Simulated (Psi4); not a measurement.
**Run report: SiCl₂, property calculation**

- system: SiCl₂, SMILES Cl[Si]Cl
- method: PBE/aug-pcseg-1, RKS (Psi4 1.11)

The geometry comes from this level: PBE0-D4/def2-TZVP.

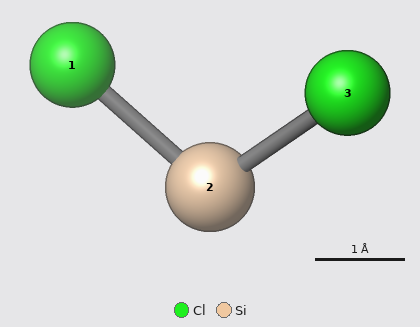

**Figure 1.** The structure as given in the input (ball-and-stick view, seen at an oblique angle; atoms are numbered from 1 in the order of the input). Bond lengths as drawn: Cl–Si 2.08 Å.

**Summary**

| quantity | value |
| --- | --- |
| outcome | converged |
| total energy | −1209.401510 hartree |
| basis functions | 81 |
| HOMO | −6.75 eV |
| LUMO | −3.78 eV |
| dipole moment | 0.76 D |
| hardware | 1 thread of Intel Xeon (Granite Rapids), 16 GiB of memory available, shared host |
| wall time | 4.2 s |
| peak memory | 0.64 GiB |

**The input (calc.py)**
```python
import psi4

psi4.set_memory(1600000000)
psi4.set_num_threads(1)
psi4.core.set_output_file('cl2si.out', False)

mol = psi4.geometry("""
Cl     0.293800     1.603800     0.338000
Si    -0.770100    -0.010400    -0.422000
Cl     0.476300    -1.593400     0.084000
symmetry c1
""")

psi4.set_options({
    'basis': 'aug-pcseg-1',
    'puream': True,
    'scf_type': 'pk',
    'dft_radial_points': 99,
    'dft_spherical_points': 590,
})

e, wfn = psi4.energy('pbe', return_wfn=True)
psi4.oeprop(wfn, 'DIPOLE', 'QUADRUPOLE', 'MULLIKEN_CHARGES', 'LOWDIN_CHARGES')
print('E =', round(e, 9))
```

Run as:
```bash
python calc.py
```

**What the program printed**
```
=> Loading Basis Set <=

    Name: AUG-PCSEG-1
    Role: ORBITAL
    Keyword: BASIS

         ---------------------------------------------------------
                                   SCF
                              RKS Reference
                        1 Threads,   1525 MiB Core
         ---------------------------------------------------------

  ==> Geometry <==

    Molecular point group: c1
    Full point group: Cs

    Geometry (in Angstrom), charge = 0, multiplicity = 1:

       Center              X                  Y                   Z               Mass
    ------------   -----------------  -----------------  -----------------  -----------------
         CL           0.357194820952     1.610594751074     0.000000000000    34.968852682000
         SI          -0.940850913083    -0.011195038743    -0.000000000000    27.976926534650
         CL           0.395535533537    -1.601638129611    -0.000000000000    34.968852682000

  Running in c1 symmetry.

  Rotational constants: A =      0.48614  B =      0.09343  C =      0.07837 [cm^-1]
  Rotational constants: A =  14573.97015  B =   2800.85030  C =   2349.34852 [MHz]
  Nuclear repulsion =  168.862006344462941

  Charge       = 0
  Multiplicity = 1
  Electrons    = 48
  Nalpha       = 24
  Nbeta        = 24

  ==> Algorithm <==

  SCF Algorithm Type is PK.
  DIIS enabled.
  MOM disabled.
  Fractional occupation disabled.
  Guess Type is SAD.
  Energy threshold   = 1.00e-06
  Density threshold  = 1.00e-06
  Integral threshold = 1.00e-12

  ==> Primary Basis <==

  Basis Set: AUG-PCSEG-1
    Blend: AUG-PCSEG-1
    Number of shells: 33
    Number of basis functions: 81
    Number of Cartesian functions: 87
    Spherical Harmonics?: true
    Max angular momentum: 2

  ==> DFT Potential <==

   => LibXC <=

    Version 7.1.2

   => Composite Functional: PBE <=

    PBE GGA Exchange-Correlation Functional

    Deriv               =              1
    GGA                 =           TRUE
    Meta                =          FALSE

    Exchange Hybrid     =          FALSE
    MP2 Hybrid          =          FALSE

   => Exchange Functionals <=

    1.0000     XC_GGA_X_PBE

   => Correlation Functionals <=

    1.0000     XC_GGA_C_PBE

   => LibXC Density Thresholds  <==

    XC_GGA_C_PBE:  1.00E-12
    XC_GGA_X_PBE:  1.00E-15

   => Molecular Quadrature <=

    Radial Scheme          =       TREUTLER
    Pruning Scheme         =           NONE
    Nuclear Scheme         =       TREUTLER

    Blocking Scheme        =         OCTREE
    BS radius alpha        =              1
    Pruning alpha          =              1
    Radial Points          =             99
    Spherical Points       =            590
    Total Points           =         172524
    Total Blocks           =           1464
    Max Points             =            256
    Max Functions          =             79
    Weights Tolerance      =       1.00E-15

  ==> Integral Setup <==

  Using in-core PK algorithm.
   Calculation information:
      Number of atoms:                   3
      Number of AO shells:              33
      Number of primitives:             75
      Number of atomic orbitals:        87
      Number of basis functions:        81

      Integral cutoff                 1.00e-12
      Number of threads:                 1

  Performing in-core PK
  Using 11032362 doubles for integral storage.
  We computed 148826 shell quartets total.
  Whereas there are 157641 unique shell quartets.

  ==> DiskJK: Disk-Based J/K Matrices <==

    J tasked:                  Yes
    K tasked:                   No
    wK tasked:                  No
    Memory [MiB]:              797
    Schwarz Cutoff:          1E-12

  Cached 100.0% of DFT collocation blocks in 0.339 [GiB].

  Minimum eigenvalue in the overlap matrix is 2.2774465770E-03.
  Reciprocal condition number of the overlap matrix is 4.0380518603E-04.
    Using symmetric orthogonalization.

  ==> Pre-Iterations <==

  SCF Guess: Superposition of Atomic Densities via on-the-fly atomic UHF (no occupation information).

   -------------------------
    Irrep   Nso     Nmo
   -------------------------
     A         81      81
   -------------------------
    Total      81      81
   -------------------------

  ==> Iterations <==

                        Total Energy        Delta E     RMS |[F,P]|

   @RKS iter SAD: -1209.25273366274359   -1.20925e+03   0.00000e+00
   @RKS iter   1: -1209.33896561128995   -8.62319e-02   3.82092e-03 ADIIS/DIIS
   @RKS iter   2: -1209.32571424491584    1.32514e-02   4.29124e-03 ADIIS/DIIS
   @RKS iter   3: -1209.39936290915875   -7.36487e-02   6.35231e-04 ADIIS/DIIS
   @RKS iter   4: -1209.40122382863683   -1.86092e-03   2.53036e-04 ADIIS/DIIS
   @RKS iter   5: -1209.40150453109663   -2.80702e-04   3.45518e-05 DIIS
   @RKS iter   6: -1209.40150947949837   -4.94840e-06   1.20134e-05 DIIS
   @RKS iter   7: -1209.40151006706014   -5.87562e-07   1.10083e-06 DIIS
   @RKS iter   8: -1209.40151007470126   -7.64112e-09   8.48600e-08 DIIS
  Energy and wave function converged.

  ==> Post-Iterations <==

   Electrons on quadrature grid:
      Ntotal   =   47.9999981463 ; deviation = -1.854e-06

    Orbital Energies [Eh]
    ---------------------

    Doubly Occupied:

       1A   -100.658755     2A   -100.658746     3A    -65.483571
       4A     -9.182628     5A     -9.182618     6A     -7.007901
       7A     -7.007891     8A     -7.003939     9A     -7.003929
      10A     -7.001480    11A     -7.001470    12A     -5.131180
      13A     -3.547979    14A     -3.545188    15A     -3.541669
      16A     -0.782593    17A     -0.756621    18A     -0.472751
      19A     -0.380475    20A     -0.339079    21A     -0.338958
      22A     -0.310240    23A     -0.291821    24A     -0.248167

    Virtual:

      25A     -0.138884    26A     -0.038632    27A     -0.032825
      28A     -0.008384    29A      0.015885    30A      0.022609
      31A      0.024987    32A      0.044723    33A      0.048711
      34A      0.063736    35A      0.064225    36A      0.066302
      37A      0.092382    38A      0.098775    39A      0.099533
      40A      0.112720    41A      0.124519    42A      0.132542
      43A      0.137721    44A      0.165541    45A      0.179266
      46A      0.191288    47A      0.198493    48A      0.199484
      49A      0.222185    50A      0.235101    51A      0.237772
      52A      0.246527    53A      0.254604    54A      0.266011
      55A      0.311746    56A      0.315553    57A      0.436239
      58A      0.440321    59A      0.468635    60A      0.477980
      61A      0.490516    62A      0.591127    63A      0.604200
      64A      0.619890    65A      0.663155    66A      0.663864
      67A      0.675746    68A      0.704848    69A      0.725121
      70A      0.770536    71A      0.817694    72A      0.827154
      73A      0.846184    74A      0.848234    75A      0.855629
      76A      0.866282    77A      0.867045    78A      0.867684
      79A      0.928837    80A      1.115785    81A      1.221966

    Final Occupation by Irrep:
              A
    DOCC [    24 ]
    NA   [    24 ]
    NB   [    24 ]

  @RKS Final Energy: -1209.40151007470126

   => Energetics <=

    Nuclear Repulsion Energy =            168.8620063444629409
    One-Electron Energy =               -2008.3910316916301326
    Two-Electron Energy =                 706.9906784697334388
    DFT Exchange-Correlation Energy =     -76.8631631972674967
    Empirical Dispersion Energy =           0.0000000000000000
    VV10 Nonlocal Energy =                  0.0000000000000000
    Total Energy =                      -1209.4015100747012639

Computation Completed

Properties will be evaluated at   0.000000,   0.000000,   0.000000 [a0]

Properties computed using the SCF density matrix

 Multipole Moments:

 ------------------------------------------------------------------------------------
     Multipole            Electronic (a.u.)      Nuclear  (a.u.)        Total (a.u.)
 ------------------------------------------------------------------------------------

 L = 1.  Multiply by 2.5417464519 to convert [e a0] to [Debye]
 Dipole X            :          0.4109768           -0.7095860           -0.2986093
 Dipole Y            :          0.0050548           -0.0084433           -0.0033884
 Dipole Z            :          0.0000000           -0.0000000            0.0000000
 Magnitude           :                                                    0.2986285

 ------------------------------------------------------------------------------------

	total time  =          4 seconds =       0.07 minutes

Properties will be evaluated at   0.000000,   0.000000,   0.000000 [a0]
OEProp: No title given, name of density matrix used for the following properties is 'SCF density'

 Multipole Moments:

 ------------------------------------------------------------------------------------
     Multipole            Electronic (a.u.)      Nuclear  (a.u.)        Total (a.u.)
 ------------------------------------------------------------------------------------

 L = 1.  Multiply by 2.5417464519 to convert [e a0] to [Debye]
 Dipole X            :          0.4109768           -0.7095860           -0.2986093
 Dipole Y            :          0.0050548           -0.0084433           -0.0033884
 Dipole Z            :          0.0000000           -0.0000000            0.0000000
 Magnitude           :                                                    0.2986285

 L = 2.  Multiply by 1.3450342976 to convert [e a0^2] to [Debye ang]
 Quadrupole XX       :        -90.3239446           61.4988310          -28.8251136
 Quadrupole XY       :          3.0184214           -3.0071495            0.0112719
 Quadrupole XZ       :         -0.0000000            0.0000000           -0.0000000
 Quadrupole YY       :       -342.9778340          313.2151578          -29.7626762
 Quadrupole YZ       :         -0.0000000            0.0000000           -0.0000000
 Quadrupole ZZ       :        -27.2832341            0.0000000          -27.2832341
 Traceless XX        :         63.2043930          -63.4058319           -0.2014390
 Traceless YY        :       -189.4494964          188.3104948           -1.1390016
 Traceless ZZ        :        126.2451035         -124.9046629            1.3404406

 ------------------------------------------------------------------------------------
  Mulliken Charges: (a.u.)
   Center  Symbol    Alpha    Beta     Spin     Total
       1    CL     8.67583  8.67583  0.00000 -0.35167
       2    SI     6.64829  6.64829  0.00000  0.70341
       3    CL     8.67587  8.67587  0.00000 -0.35175

   Total alpha = 24.00000, Total beta = 24.00000, Total charge = -0.00000

  Lowdin Charges: (a.u.)
   Center  Symbol    Alpha    Beta     Spin     Total
       1    CL     8.62052  8.62052  0.00000 -0.24104
       2    SI     6.75894  6.75894  0.00000  0.48212
       3    CL     8.62054  8.62054  0.00000 -0.24107

  Total alpha = 24.00000, Total beta = 24.00000, Total charge = -0.00000
```

**Standard output**
```
E = -1209.401510075
```

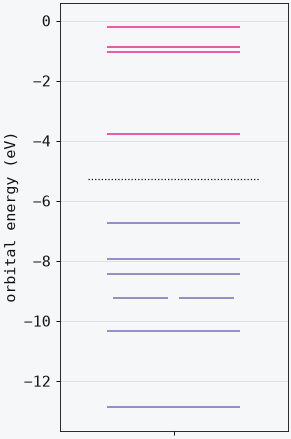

**Figure 2.** Orbital energies near the frontier; the dotted line parts filled from empty levels, and levels within 0.02 eV of each other stand side by side. Highest filled −6.75 eV, lowest empty −3.78 eV, 2.97 eV apart.

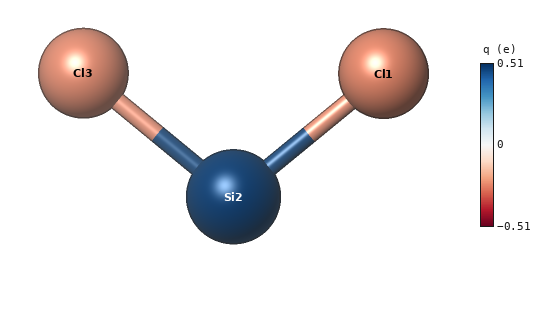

**Figure 3.** Löwdin charges, as the colour of each atom (ball-and-stick view, seen at a tilt; atoms are numbered from 1 in the order of the input). By element: Cl −0.24 and Si +0.48 e.
